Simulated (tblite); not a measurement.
# Molecular dynamics, with input and output: C2H2N2O (part 1 of 2)

The run: molecular dynamics of C2H2N2O, SMILES c1ncon1. Method and program: GFN2-xTB Langevin dynamics, gas phase (tblite 0.8.0).

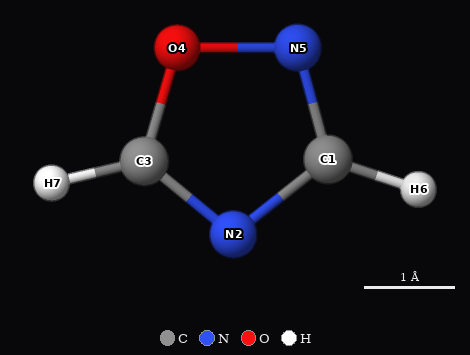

*The starting structure (ball-and-stick view, seen on its broad side; atoms are numbered from 1 in the order of the input).*

Bond lengths as drawn: C–H 1.07 Å, C–N 1.29 to 1.36 Å, C–O 1.33 Å and N–O 1.36 Å.

### Summary

```tsv
quantity	value
outcome	finished
mean temperature over the second half	166 K
trajectory	41 frames kept, 1000 fs
hardware	1 CPU thread, shared host
wall time	18 s
peak memory	0.18 GiB
```

### Input
```
{"job": {"kind": "md", "xc": "GFN2-xTB", "basis": "xTB", "temperature": 200, "steps": 2000, "every": 50}, "charge": 0, "multiplicity": 1}
C      1.039369    -0.123409     0.029441
N     -0.011333    -0.943351     0.300002
C     -1.026683    -0.178080     0.060113
O     -0.675315     1.041023    -0.334804
N      0.680211     1.064796    -0.350881
H      2.060934    -0.426448     0.120882
H     -2.063850    -0.429626     0.148169
```

The first line tells a small driver script what to run in tblite; the rest is the geometry in Å.

Launch command:
```bash
OMP_NUM_THREADS=1 python <driver script> task.json out
```

### The program's output
```
t/fs     T/K      E/eV
    0.0   161.8   -412.63379
   25.0   146.8   -412.54083
   50.0   128.8   -412.39632
   75.0   121.0   -412.42707
  100.0   186.9   -412.48993
  125.0   305.4   -412.46378
  150.0   338.8   -412.48418
  175.0   240.0   -412.46615
  200.0   125.8   -412.37350
  225.0   122.3   -412.44024
  250.0   403.8   -412.52776
  275.0   288.8   -412.43833
  300.0   317.8   -412.27340
  325.0   429.1   -412.44621
  350.0   292.4   -412.37348
  375.0   190.9   -412.42024
  400.0   205.8   -412.43991
  425.0   177.9   -412.47247
  450.0   244.9   -412.51960
  475.0   268.4   -412.47880
  500.0   204.2   -412.46778
  525.0   127.2   -412.47394
  550.0   147.5   -412.48607
  575.0   147.5   -412.52919
  600.0    73.0   -412.48556
  625.0   141.1   -412.53595
  650.0   191.3   -412.55509
  675.0   141.6   -412.47959
  700.0   112.5   -412.54876
  725.0    57.7   -412.55811
  750.0   142.5   -412.58891
  775.0    94.6   -412.50889
  800.0   132.0   -412.43707
  825.0   130.8   -412.50965
  850.0   133.6   -412.48834
  875.0    83.0   -412.47441
  900.0   167.4   -412.50292
  925.0   269.9   -412.47560
  950.0   291.1   -412.41990
  975.0   291.5   -412.37782
 1000.0   407.6   -412.50322
```

### Trajectory as extended XYZ (Å, eV, eV/Å), 41 frames, from step=0 to step=40
```
7
Properties=species:S:1:pos:R:3:forces:R:3 step=0 time_fs=0.0 energy=-412.63379 temperature=161.8
C     1.0394   -0.1234    0.0294    0.0022  -0.0025   0.0009
N    -0.0113   -0.9434    0.3000    0.0041   0.0063  -0.0005
C    -1.0267   -0.1781    0.0601    0.0014  -0.0022   0.0002
O    -0.6753    1.0410   -0.3348    0.0052  -0.0021   0.0022
N     0.6802    1.0648   -0.3509   -0.0032  -0.0036   0.0003
H     2.0609   -0.4264    0.1209   -0.0009   0.0029  -0.0016
H    -2.0638   -0.4296    0.1482   -0.0088   0.0013  -0.0015
7
Properties=species:S:1:pos:R:3:forces:R:3 step=1 time_fs=25.0 energy=-412.54083 temperature=146.8
C     1.0384   -0.0908    0.0254    0.1543  -0.4471   0.3237
N     0.0144   -0.9564    0.2668   -0.1351   0.0767  -0.5646
C    -1.0185   -0.2233   -0.0095   -1.1901  -0.1262   0.7382
O    -0.6770    1.0351   -0.2788   -1.0509   0.1408  -0.7398
N     0.6552    1.0984   -0.3123    0.3830   0.0042   0.3317
H     2.0514   -0.3869    0.1474    0.3082   0.0001  -0.0549
H    -2.1066   -0.4981    0.0365    1.5306   0.3516  -0.0343
7
Properties=species:S:1:pos:R:3:forces:R:3 step=2 time_fs=50.0 energy=-412.39632 temperature=128.8
C     1.0629   -0.0843    0.0608   -1.1089  -0.5368  -0.4162
N     0.0193   -0.9626    0.1911   -0.0397   0.1653   0.5200
C    -1.0359   -0.2015    0.0306    2.2946  -0.8363  -0.8843
O    -0.7092    1.0134   -0.3360    0.5405   1.0184   0.9478
N     0.6709    1.1081   -0.2158   -0.9586   0.6264  -0.8055
H     2.0726   -0.3573   -0.0510    0.6549  -0.2738   0.5147
H    -1.9862   -0.6026   -0.0764   -1.3827  -0.1633   0.1234
7
Properties=species:S:1:pos:R:3:forces:R:3 step=3 time_fs=75.0 energy=-412.42707 temperature=121.0
C     1.0484   -0.0828    0.0369    0.0149  -0.0662   0.4467
N     0.0267   -0.9777    0.2134    0.6711   0.1683  -0.5059
C    -0.9839   -0.2323   -0.0714   -2.6696  -0.6895   1.7017
O    -0.7102    1.0324   -0.2522    0.1933   0.3132  -1.0490
N     0.6387    1.1073   -0.2646    0.3357   0.5455   0.3673
H     2.0737   -0.2415    0.2905    0.0976  -0.3472  -0.3218
H    -2.0617   -0.4772    0.1367    1.3570   0.0759  -0.6391
7
Properties=species:S:1:pos:R:3:forces:R:3 step=4 time_fs=100.0 energy=-412.48993 temperature=186.9
C     1.0437   -0.0664   -0.0129    0.6047   0.5708   0.0340
N     0.0523   -0.9880    0.1790    0.5514   0.5462   0.0823
C    -1.0073   -0.2620    0.0606    0.9915   0.9724  -1.1785
O    -0.7149    1.0089   -0.2789   -0.4306   0.3889   0.8020
N     0.6385    1.1641   -0.2362   -0.7260  -1.9345  -0.2594
H     2.0973   -0.2795   -0.0375   -0.1596  -0.2065   0.2501
H    -2.0112   -0.5492   -0.0267   -0.8315  -0.3373   0.2694
7
Properties=species:S:1:pos:R:3:forces:R:3 step=5 time_fs=125.0 energy=-412.46378 temperature=305.4
C     1.0947   -0.0748    0.0225   -2.8679   2.1191  -1.4042
N     0.0765   -0.9576    0.1659    0.4127  -0.8313   0.4622
C    -0.9975   -0.2644    0.0177   -0.4598   0.4024   0.4649
O    -0.7637    1.0240   -0.2105    1.3754  -0.4370  -0.6098
N     0.6183    1.1354   -0.3117   -0.0040  -1.1409   1.2048
H     2.1005   -0.3213    0.0275    1.1759  -0.2352   0.0768
H    -2.0136   -0.6131    0.1596    0.3677   0.1229  -0.1947
7
Properties=species:S:1:pos:R:3:forces:R:3 step=6 time_fs=150.0 energy=-412.48418 temperature=338.8
C     1.0621   -0.0516   -0.0677    0.4060   1.9903   0.4550
N     0.1429   -0.9616    0.2679   -1.4208   0.7086  -0.4398
C    -0.9689   -0.2634    0.1073   -0.5791  -1.1620  -0.0510
O    -0.7776    0.9772   -0.3057    0.4217  -0.2194   0.9584
N     0.5686    1.1633   -0.3060    0.3401  -1.4375  -0.7883
H     2.1272   -0.1815   -0.0302   -0.1321  -0.1774  -0.0013
H    -2.0015   -0.6305    0.2477    0.9643   0.2974  -0.1329
7
Properties=species:S:1:pos:R:3:forces:R:3 step=7 time_fs=175.0 energy=-412.46615 temperature=240.0
C     1.0705    0.0303   -0.0485    0.0097  -0.0564  -0.8065
N     0.1978   -0.9237    0.3419   -1.6237   1.4962   0.1695
C    -0.9767   -0.2808    0.2129    2.6978  -0.9663  -0.2857
O    -0.7878    0.9334   -0.2784   -1.1847   0.1159  -0.4688
N     0.5180    1.1268   -0.5245    0.2613  -0.8666   1.3013
H     2.1180   -0.1489   -0.0527    0.3100   0.0335  -0.0720
H    -1.9086   -0.7655    0.3504   -0.4704   0.2436   0.1623
7
Properties=species:S:1:pos:R:3:forces:R:3 step=8 time_fs=200.0 energy=-412.37350 temperature=125.8
C     1.0905    0.0220   -0.1301   -0.7984  -0.7189   0.8651
N     0.2175   -0.8784    0.4639   -1.5723   1.7483  -1.3012
C    -0.9751   -0.2689    0.2471    2.0688  -1.0714   1.6029
O    -0.8248    0.8916   -0.3534    0.1743   0.4679   0.3143
N     0.5191    1.1093   -0.5396   -0.6599  -0.5060  -0.6366
H     2.1435   -0.1449   -0.2205   -0.0221  -0.0085   0.1731
H    -1.9082   -0.5297    0.7848    0.8096   0.0887  -1.0176
7
Properties=species:S:1:pos:R:3:forces:R:3 step=9 time_fs=225.0 energy=-412.44024 temperature=122.3
C     1.0857    0.0249   -0.1367    0.8417  -0.7289   0.1017
N     0.2255   -0.8560    0.4812   -0.9617   1.5587  -0.0896
C    -0.9487   -0.2148    0.3639    2.7648  -1.4628  -0.4925
O    -0.8226    0.8848   -0.3240   -0.1975   0.9410  -0.5979
N     0.4850    1.0484   -0.6699   -0.1092  -0.1653   0.6003
H     2.2075   -0.1022   -0.1896   -1.8066   0.0232   0.0407
H    -1.9058   -0.5932    0.5846   -0.5316  -0.1659   0.4372
7
Properties=species:S:1:pos:R:3:forces:R:3 step=10 time_fs=250.0 energy=-412.52776 temperature=403.8
C     1.0658   -0.0435   -0.2372   -1.1879   1.3552   0.4682
N     0.2505   -0.7943    0.5403   -0.8571  -0.4176  -0.2393
C    -0.9185   -0.2153    0.4202    1.5235   0.6032  -0.3213
O    -0.8416    0.8861   -0.3236    0.6939   0.3190   0.0496
N     0.4753    1.0406   -0.7013   -0.5000  -1.3202  -0.0468
H     2.0900   -0.2460   -0.3537    0.6638  -0.1057  -0.1152
H    -1.8473   -0.4010    0.8895   -0.3362  -0.4340   0.2048
7
Properties=species:S:1:pos:R:3:forces:R:3 step=11 time_fs=275.0 energy=-412.43833 temperature=288.8
C     1.0376   -0.0508   -0.2663    0.4372   0.1258  -1.1023
N     0.2734   -0.7875    0.5591    0.2080  -0.2945   0.2238
C    -0.8307   -0.1654    0.5114   -3.1767   0.6981   0.7025
O    -0.8398    0.9451   -0.2748    0.6626  -1.6677   0.3419
N     0.3983    0.9505   -0.8301    0.8711  -0.1255   0.5381
H     2.0244   -0.4451   -0.4693   -0.1624   0.7215  -0.2119
H    -1.7864   -0.4770    1.0038    1.1602   0.5425  -0.4921
7
Properties=species:S:1:pos:R:3:forces:R:3 step=12 time_fs=300.0 energy=-412.27340 temperature=317.8
C     0.9824   -0.1229   -0.3817    2.9446  -0.2967   0.1813
N     0.2830   -0.7225    0.5973    1.4143  -1.7229   0.4965
C    -0.8010   -0.1008    0.6464   -0.3191   2.2910  -1.8925
O    -0.8277    0.9349   -0.2799    0.0578  -0.8941   0.7736
N     0.3753    0.8904   -0.9048   -0.2748  -0.0770  -0.0743
H     2.0848   -0.4471   -0.4520   -2.0707   0.7897  -0.5500
H    -1.5468   -0.2848    1.3191   -1.7522  -0.0900   1.0655
7
Properties=species:S:1:pos:R:3:forces:R:3 step=13 time_fs=325.0 energy=-412.44621 temperature=429.1
C     0.9742   -0.1364   -0.4231   -1.2673  -0.8650   1.8421
N     0.3100   -0.6863    0.6629    1.1843  -0.8626  -0.3018
C    -0.7687   -0.0282    0.6888   -1.8734   1.2000   0.4918
O    -0.7998    0.9411   -0.2616   -0.9638  -0.4629   0.3342
N     0.3182    0.7896   -0.9750   -0.3579   1.6750  -0.9680
H     1.8823   -0.4532   -0.7422    2.1358  -0.8193  -0.6966
H    -1.6537   -0.1310    1.3573    1.1423   0.1348  -0.7019
7
Properties=species:S:1:pos:R:3:forces:R:3 step=14 time_fs=350.0 energy=-412.37348 temperature=292.4
C     0.9574   -0.1427   -0.4452    2.0841  -2.6057   0.3014
N     0.3623   -0.6628    0.6725    0.4013  -0.0025   0.3405
C    -0.7046    0.0654    0.7266    0.1486  -1.2022   0.7517
O    -0.8599    0.8844   -0.2493    0.5596   1.2741  -1.2406
N     0.2792    0.7431   -0.9974   -1.7661   2.6663  -2.2119
H     1.8611   -0.4977   -0.9793   -0.7065   0.2220   1.0341
H    -1.4815    0.0635    1.4230   -0.7210  -0.3519   1.0248
7
Properties=species:S:1:pos:R:3:forces:R:3 step=15 time_fs=375.0 energy=-412.42024 temperature=190.9
C     0.9347   -0.1175   -0.5010    2.1450  -1.3929   1.2074
N     0.4012   -0.6452    0.6581    1.0522  -0.5413  -0.7736
C    -0.7094   -0.0120    0.7419    0.1197  -0.3400   1.4985
O    -0.8646    0.8683   -0.1940   -0.6748   1.2634  -1.4304
N     0.2504    0.7952   -1.0417   -1.8218   0.7749   0.4223
H     1.9547   -0.3653   -0.7861   -0.5938  -0.0707  -0.1482
H    -1.3189   -0.1379    1.6361   -0.2266   0.3066  -0.7760
7
Properties=species:S:1:pos:R:3:forces:R:3 step=16 time_fs=400.0 energy=-412.43991 temperature=205.8
C     0.9695   -0.0181   -0.4799   -0.0050  -0.4829   0.0998
N     0.4585   -0.6656    0.6088    1.3355   0.2636  -0.5297
C    -0.6596   -0.0713    0.7520   -0.7407  -0.6220   0.0648
O    -0.9016    0.8136   -0.1965   -1.2301   0.7440   0.3141
N     0.1662    0.8641   -1.0019    0.7504  -0.6104   0.3926
H     1.9156   -0.3407   -0.8012    0.7255   0.1826  -0.6533
H    -1.3230   -0.4564    1.4811   -0.8355   0.5250   0.3117
7
Properties=species:S:1:pos:R:3:forces:R:3 step=17 time_fs=425.0 energy=-412.47247 temperature=177.9
C     1.0058    0.0157   -0.5123   -1.6729   1.0717   0.4398
N     0.5431   -0.6202    0.6163    0.7299   0.0518  -1.3726
C    -0.6491   -0.1526    0.7098   -0.6583  -0.1985   2.0184
O    -0.9578    0.7730   -0.1800   -0.5280  -0.3445   0.5405
N     0.0942    0.8865   -0.9634    2.2635  -0.8731  -0.7792
H     1.9784   -0.1236   -0.9224    0.0119   0.0496  -0.1068
H    -1.2527   -0.3973    1.5860   -0.1461   0.2430  -0.7401
7
Properties=species:S:1:pos:R:3:forces:R:3 step=18 time_fs=450.0 energy=-412.51960 temperature=244.9
C     1.0481    0.1112   -0.4840   -2.2263   0.9219   0.4654
N     0.5861   -0.5514    0.6362    1.0346  -0.0422  -0.4875
C    -0.6434   -0.1718    0.7276    0.1714  -0.4813   0.6062
O    -1.0077    0.6688   -0.1914    0.1233   0.5304  -1.2772
N     0.0707    0.8543   -1.0059    1.1555  -0.4799   0.4510
H     2.0604    0.1671   -0.8352   -0.2699  -0.3282   0.0341
H    -1.3682   -0.4658    1.4552    0.0114  -0.1207   0.2080
7
Properties=species:S:1:pos:R:3:forces:R:3 step=19 time_fs=475.0 energy=-412.47880 temperature=268.4
C     1.0450    0.2612   -0.4297   -2.0616  -0.2538   0.2435
N     0.6506   -0.4768    0.6662   -0.1327   0.4509  -0.2181
C    -0.6311   -0.2451    0.7508    0.5881  -0.1044  -1.2138
O    -1.0407    0.5282   -0.2534   -0.1395   0.7435  -0.2941
N     0.0437    0.8916   -1.0239    0.4009  -1.3685   1.5956
H     2.0041    0.1579   -0.8351    0.8675   0.2796  -0.1837
H    -1.4004   -0.7018    1.3581    0.4772   0.2528   0.0706
7
Properties=species:S:1:pos:R:3:forces:R:3 step=20 time_fs=500.0 energy=-412.46778 temperature=204.2
C     1.0201    0.3592   -0.3945    1.0325  -0.5707   0.1563
N     0.7337   -0.4118    0.7080   -2.6049   0.7374  -1.4718
C    -0.5947   -0.3416    0.6687    0.8262   0.5370   1.0873
O    -1.0886    0.4745   -0.2924    0.9629  -1.3083   0.8914
N    -0.0077    0.8680   -0.9968    0.3109   0.3127  -0.1410
H     2.0525    0.4347   -0.7357   -0.6479   0.2492   0.0768
H    -1.2358   -0.7201    1.4619    0.1201   0.0427  -0.5990
7
Properties=species:S:1:pos:R:3:forces:R:3 step=21 time_fs=525.0 energy=-412.47394 temperature=127.2
C     1.0173    0.4286   -0.4270   -0.4223  -0.6018   1.5279
N     0.7713   -0.3457    0.7119   -2.3812   1.3717  -1.3818
C    -0.5611   -0.3042    0.7355    1.9856  -0.4342  -0.7490
O    -1.0978    0.3433   -0.3175    0.5218  -0.3007   1.3088
N    -0.0652    0.8512   -1.0077    0.6869  -0.0761  -0.4345
H     2.0255    0.6861   -0.6448    0.0854   0.0880  -0.4641
H    -1.1369   -0.8306    1.4517   -0.4763  -0.0470   0.1927
```
